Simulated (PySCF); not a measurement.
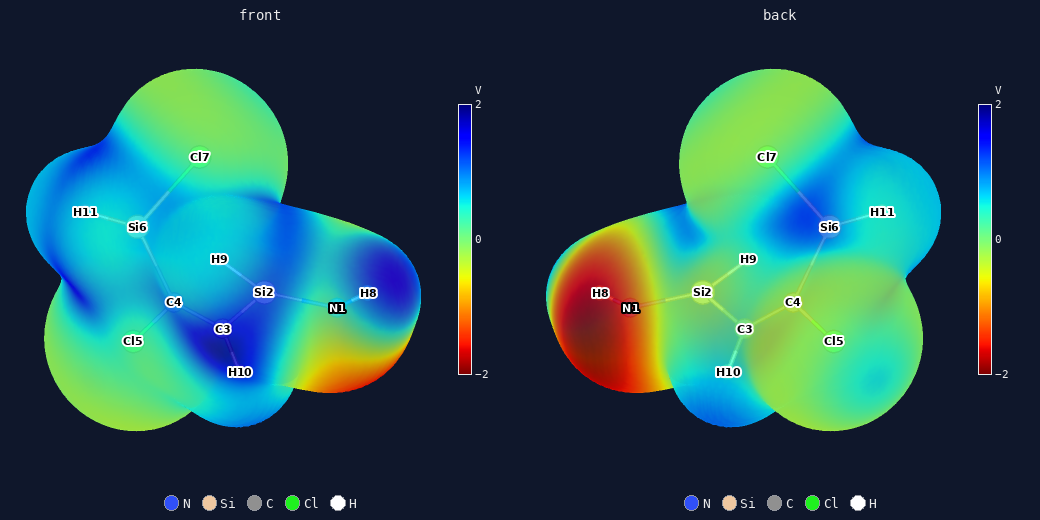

*C2H4Cl2NSi2 (doublet). The molecular electrostatic potential painted on the density surface at 0.002 e/bohr³, seen from the front and from behind; the colour scale runs from red (negative) to blue (positive).*

Geometry: GFN2-xTB.

Theory: UKS B3LYP, pcH-1 on C Cl H N Si, non-relativistic, mean-field spin-orbit, GIAO in PySCF.

```yaml
atoms:
  - { symbol: N, position_ang: [1.4774, -1.0187, -2.3104] }
  - { symbol: Si, position_ang: [1.0492, -0.8931, -0.7614] }
  - { symbol: C, position_ang: [-0.7700, -0.5376, -0.5316] }
  - { symbol: C, position_ang: [-1.2341, 0.1886, 0.4838] }
  - { symbol: Cl, position_ang: [-2.9688, 0.3886, 0.7072] }
  - { symbol: Si, position_ang: [-0.2618, 1.0314, 1.8442] }
  - { symbol: Cl, position_ang: [1.1971, 2.2412, 1.0989] }
  - { symbol: H, position_ang: [2.4076, -1.2104, -2.6508] }
  - { symbol: H, position_ang: [1.6498, -1.0149, 0.5697] }
  - { symbol: H, position_ang: [-1.4535, -0.9358, -1.2664] }
  - { symbol: H, position_ang: [-1.0873, 1.7633, 2.7908] }
```

### Which sites attract a positive test charge, and which a negative one?

A positive charge is drawn to the negative regions and a negative charge to the positive ones. The most negative region (about −1.9 V) lies over N1, the most positive (about +1.7 V) over Si2. Cl5 shows a σ-hole: about +0.6 V at the tip opposite its bond, against about −0.1 V on its flanks. N1 is a likely acceptor of a hydrogen bond.

Run time: the PySCF run behind this (11 atoms in its input) took 1.8 min on one thread of Arm Neoverse V1, with a peak memory of 0.97 GiB. The host was shared, so the time is rough.
